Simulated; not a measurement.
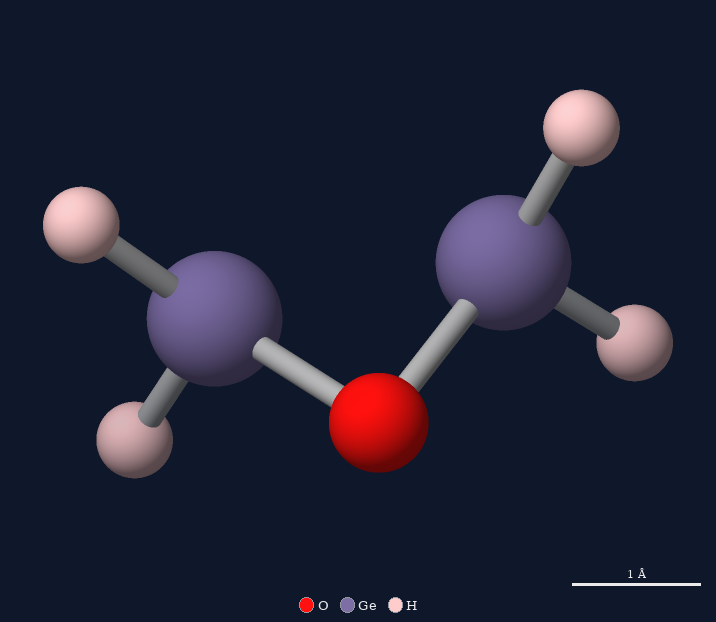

The picture shows the input geometry.

Input file:

```yaml
crystal:
  periodic: [false, false, false]
  atoms:
    - {symbol: O, position_ang: [-0.725575, -0.619532, 0.817232]}
    - {symbol: Ge, position_ang: [-0.692876, -0.084296, -0.935355]}
    - {symbol: Ge, position_ang: [0.899152, 0.221882, 0.710501]}
    - {symbol: H, position_ang: [-0.680771, -1.268535, -1.911782]}
    - {symbol: H, position_ang: [-1.784858, 0.945492, -1.256365]}
    - {symbol: H, position_ang: [0.971419, 1.475581, 1.593083]}
    - {symbol: H, position_ang: [2.074809, -0.738593, 0.936984]}
basis:
  gaussian: {orbitals: "6-31G*"}
hamiltonian: {xc: {name: r2SCAN}}
md: {timestep: 1 fs, n_steps: 20, ensemble: nvt_nose_hoover, temperature: 1000, initial_velocities: maxwell_boltzmann, seed: 811}
```

It was started with:

```sh
dft run in.yaml --threads 2 --pin off --events-out ev --progress --plain --max-ram 4352MiB
```

Result (its end):

```
mean field -115130.37876290 eV, -4230.9633813630 hartree, gradient 8.1e-5 eV, S^2 0.000000; 1 other end points of the search recorded, 0 dependent functions left out
the calculation of the forces begins
reference -115130.37877605 eV, -4230.9633818464 hartree; 38, 38 occupied and 55, 55 virtual orbitals, 1037 factors
md step    20: t =    20.00 fs  T =   410.7 K  F+E_penalty+E_count = -115130.37876290 eV  E_kin = 0.265403 eV  conserved = -115130.11699099 eV  (29 SCF iters)
Total energy: -115130.37877605 eV, -4230.9633818464 hartree
Atom 0 at    -0.751029    -0.658334     0.829264 Å, force     0.238069     0.515728     0.228785 eV/Å
Atom 1 at    -0.671579    -0.061618    -0.912388 Å, force    -1.776272    -0.911837    -1.560612 eV/Å
Atom 2 at     0.888001     0.209820     0.684352 Å, force     0.065467     0.104445     0.935210 eV/Å
Atom 3 at    -0.493227    -1.339308    -1.764882 Å, force    -0.124337     0.104738    -0.226042 eV/Å
Atom 4 at    -2.051222     0.671858    -1.331411 Å, force     1.054192    -0.134181     0.263865 eV/Å
Atom 5 at     0.876731     1.641443     1.176962 Å, force     0.135510     0.367156     0.565353 eV/Å
Atom 6 at     1.921227    -0.709158     1.319530 Å, force     0.407371    -0.046049    -0.206558 eV/Å
Dipole moment:     0.349362     0.260964    -0.226872 e Å
```

Self-consistency was reached.

The run behind this (7 atoms in its input) needed 72 s of wall time on 2 threads of Arm Neoverse V1. The host was shared, so the time is rough. The program was a development build.
